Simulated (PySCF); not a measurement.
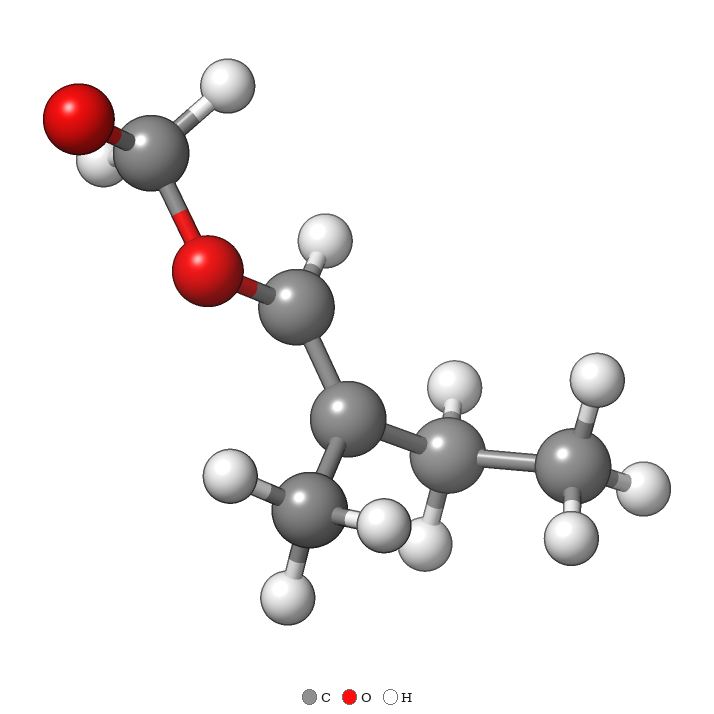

Charge 0, doublet. The geometry was computed by an optimisation with GFN2-xTB. No frequency run is at hand to confirm it as a minimum. Properties computed with UKS B3LYP, pcH-1 on C H O, non-relativistic (PySCF 2.14.0).

Computed properties:

The species is C6H11O2 (`CC/C(C)=C/OC[O]`).
- ⟨S²⟩ of the determinant: 0.756
- isotropic g value: 2.01046

The PySCF run behind this (19 atoms in its input) took 1.7 min of wall time on one thread of Arm Neoverse V2, with a peak memory of 0.97 GiB. The host was shared with other jobs.
